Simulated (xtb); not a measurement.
# GFN2-xTB run of C2H8AlN (SMILES [CH3][Al]([CH3])[NH2])

Wanted: a geometry optimisation of C2H8AlN. 

The calculation is run with xtb 6.7.1.

8 further runs of the same task are left out: 8 set aside as unsound or not needed.

**1. The molecule**

The species is C2H8AlN (12 atoms), meant as a singlet with charge 0. As SMILES, `[CH3][Al]([CH3])[NH2]`. The shape comes from GFN2-xTB, which is rough for such elements, and wasn't checked as a minimum. The run starts from this shape.

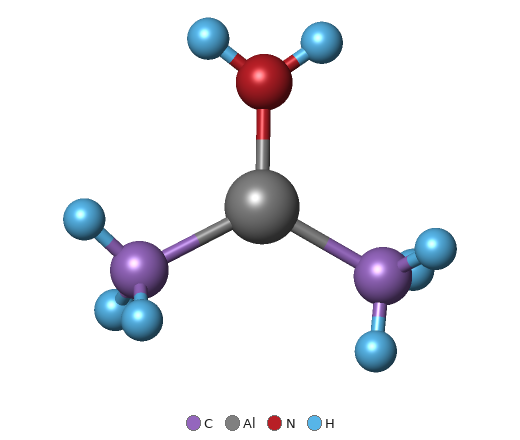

The structure, seen from a chosen angle (carbon purple, aluminium grey, nitrogen red, hydrogen blue).

**2. A geometry optimisation at GFN2-xTB**

geom.xyz reads:

```xyz
12
start
C     -0.52364     1.66533    -0.79009
Al    -0.07644    -0.14518    -0.08449
C      1.18288    -0.43962     1.43247
N     -0.84114    -1.56974    -0.83342
H     -1.08266     1.59796    -1.72822
H     -1.13962     2.24511    -0.09664
H      0.36469     2.27243    -0.98781
H      1.97368    -1.14818     1.16729
H      0.67578    -0.86286     2.30484
H      1.67329     0.47955     1.76555
H     -0.71035    -2.53160    -0.54473
H     -1.49648    -1.56321    -1.60476
```

Run with:

```sh
$ xtb geom.xyz -o vtight --gfn2 --chrg 0 | tee out.txt
```

The log of the run:

```text
* xtb version 6.7.1
[...]
          :  # basis functions                  30          :
[...]
          :  # electrons                        24          :
[...]
          :  Hamiltonian                  GFN2-xTB          :
[...]
          :  net charge                          0          :
          :  unpaired electrons                  0          :
[...]
   *** convergence criteria satisfied after 13 iterations ***
[...]
   *** GEOMETRY OPTIMIZATION CONVERGED AFTER 65 ITERATIONS ***
[...]
   *** convergence criteria satisfied after 3 iterations ***
[...]
         ::                     SUMMARY                     ::
         :::::::::::::::::::::::::::::::::::::::::::::::::::::
         :: total energy             -12.337506109244 Eh    ::
         :: gradient norm              0.000042143304 Eh/a0 ::
         :: HOMO-LUMO gap              4.508954608767 eV    ::
         ::.................................................::
         :: SCC energy               -12.507648080655 Eh    ::
         :: -> isotropic ES            0.043238001137 Eh    ::
         :: -> anisotropic ES          0.005417985490 Eh    ::
         :: -> anisotropic XC          0.002588981124 Eh    ::
         :: -> dispersion             -0.004698602238 Eh    ::
         :: repulsion energy           0.170141971411 Eh    ::
         :: add. restraining           0.000000000000 Eh    ::
         :: total charge               0.000000000000 e     ::
         :::::::::::::::::::::::::::::::::::::::::::::::::::::
[...]
        12        2.0000           -0.3577090              -9.7338 (HOMO)
        13                         -0.1920080              -5.2248 (LUMO)
[...]
     #   Z          covCN         q      C6AA      α(0)
     1   6 C        3.608    -0.207    25.220     7.254
     2  13 Al       2.458     0.256    99.575    20.611
     3   6 C        3.608    -0.207    25.220     7.254
     4   7 N        2.504    -0.420    30.996     8.268
     5   1 H        0.924     0.042     2.421     2.433
     6   1 H        0.924     0.042     2.424     2.435
     7   1 H        0.924     0.044     2.391     2.418
     8   1 H        0.924     0.042     2.428     2.437
     9   1 H        0.924     0.043     2.416     2.431
    10   1 H        0.924     0.044     2.392     2.419
    11   1 H        0.861     0.161     1.331     1.807
    12   1 H        0.861     0.161     1.331     1.807
[...]
     #   Z sym  total        # sym  WBO       # sym  WBO       # sym  WBO
 ---------------------------------------------------------------------------
     1   6 C    3.921 --     2 Al   1.006     7 H    0.934     5 H    0.931
                             6 H    0.931
     2  13 Al   3.755 --     4 N    1.283     1 C    1.006     3 C    1.006
     3   6 C    3.921 --     2 Al   1.006    10 H    0.934     8 H    0.931
                             9 H    0.931
     4   7 N    3.220 --     2 Al   1.283    11 H    0.926    12 H    0.926
     5   1 H    0.998 --     1 C    0.931
     6   1 H    0.998 --     1 C    0.931
     7   1 H    0.998 --     1 C    0.934
     8   1 H    0.998 --     3 C    0.931
     9   1 H    0.998 --     3 C    0.931
    10   1 H    0.998 --     3 C    0.934
    11   1 H    0.974 --     4 N    0.926
[...]
molecular dipole:
                 x           y           z       tot (Debye)
 q only:       -0.100      -0.167      -0.081
   full:       -0.086      -0.146      -0.072       0.469
molecular quadrupole (traceless):
[...]
          | TOTAL ENERGY              -12.337506109244 Eh   |
          | GRADIENT NORM               0.000042143304 Eh/α |
          | HOMO-LUMO GAP               4.508954608767 eV   |
           -------------------------------------------------
[...]
```

Standard error:

```text
normal termination of xtb
```

It also wrote xtbopt.xyz:

```text
12
 energy: -12.337506109244 gnorm: 0.000042143304 xtb: 6.7.1
C           -0.50993609451146        1.66312223507352       -0.80492028927244
Al          -0.08425965896183       -0.13936353825385       -0.06651746534615
C            1.23458720921479       -0.44865204595489        1.39649396834545
N           -0.92690767879094       -1.55090301880428       -0.75388181236244
H           -0.35724998776039        1.69855986138601       -1.88779411169659
H           -1.55687516010684        1.93284348377593       -0.63669901031776
H            0.09836555440196        2.46086167434995       -0.36964726812841
H            2.10705364037587       -1.00774462035727        1.04527645893928
H            0.80033884071313       -1.04075692425719        2.20774609637642
H            1.60926016547185        0.47797620245609        1.84030479243038
H           -0.81321253805424       -2.51340111536687       -0.46165907501659
H           -1.60117429199202       -1.53255219404721       -1.50871228395120
```

Wall time 0.86 s (1 thread of Intel Xeon at 2.50GHz (Skylake/Cascade Lake), shared host).

Step by step:

| step | energy from the first frame kept (eV) |
| --- | --- |
| 0 | 0.0000 |
| 3 | -0.0001 |
| 6 | -0.0002 |
| 9 | -0.0003 |
| 12 | -0.0006 |
| 15 | -0.0009 |
| 18 | -0.0013 |
| 21 | -0.0014 |
| 24 | -0.0017 |
| 27 | -0.0020 |
| 30 | -0.0021 |
| 33 | -0.0028 |
| 36 | -0.0030 |
| 39 | -0.0032 |
| 42 | -0.0033 |
| 45 | -0.0033 |
| 48 | -0.0033 |
| 51 | -0.0034 |
| 54 | -0.0034 |
| 57 | -0.0034 |
| 60 | -0.0035 |
| 63 | -0.0035 |
| 64 | -0.0035 |

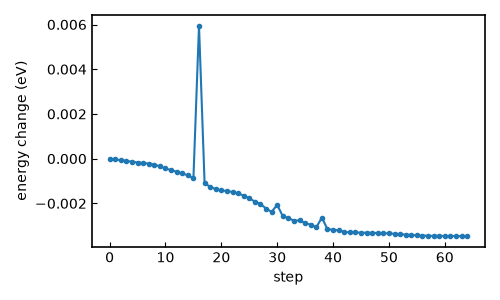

Energy along the run.

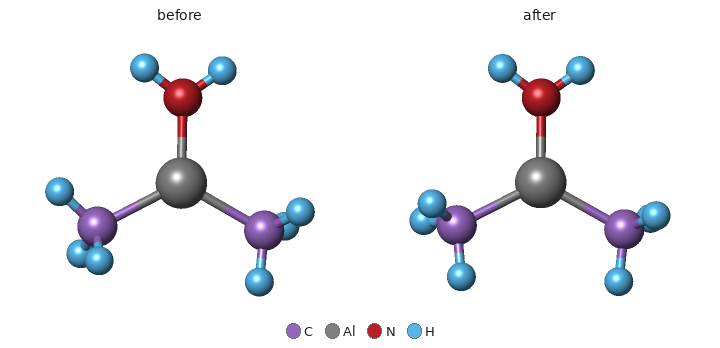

Before and after, at one scale.

After the run. Bond lengths: C1–Al2 1.994 Å, Al2–C3 1.994 Å, Al2–N4 1.782 Å, C1–H5 1.094 Å, C1–H6 1.094 Å, C1–H7 1.094 Å, C3–H8 1.094 Å, C3–H9 1.094 Å, C3–H10 1.094 Å, N4–H11 1.012 Å, N4–H12 1.012 Å. Some angles: C1–Al2–C3 123.6°, C1–Al2–N4 118.2°, C3–Al2–N4 118.2°, Al2–C1–H5 111.5°, Al2–C1–H6 111.7°, Al2–C1–H7 113.2°, Al2–C3–H8 111.8°, Al2–C3–H9 111.4°, Al2–C3–H10 113.1°, Al2–N4–H11 126.1°.

**3. What came out**

Level: GFN2-xTB.

```
                      quantity          value
       total energy at the end   -12.33751 Eh
                 dipole moment         0.47 D
                   HOMO energy       -9.73 eV
                   LUMO energy       -5.22 eV
                 HOMO–LUMO gap        4.51 eV
             dispersion energy  -12.34 kJ/mol
mean polarisability (D4 model)     61.6 bohr³
```

In words: At the final geometry: Bond lengths: C1–Al2 1.994 Å, Al2–C3 1.994 Å, Al2–N4 1.782 Å, C1–H5 1.094 Å, C1–H6 1.094 Å, C1–H7 1.094 Å, C3–H8 1.094 Å, C3–H9 1.094 Å, C3–H10 1.094 Å, N4–H11 1.012 Å, N4–H12 1.012 Å. Some angles: C1–Al2–C3 123.6°, C1–Al2–N4 118.2°, C3–Al2–N4 118.2°, Al2–C1–H5 111.5°, Al2–C1–H6 111.7°, Al2–C1–H7 113.2°, Al2–C3–H8 111.8°, Al2–C3–H9 111.4°, Al2–C3–H10 113.1°, Al2–N4–H11 126.1°. The optimisation took 65 steps and changed the energy by -0.003 eV.
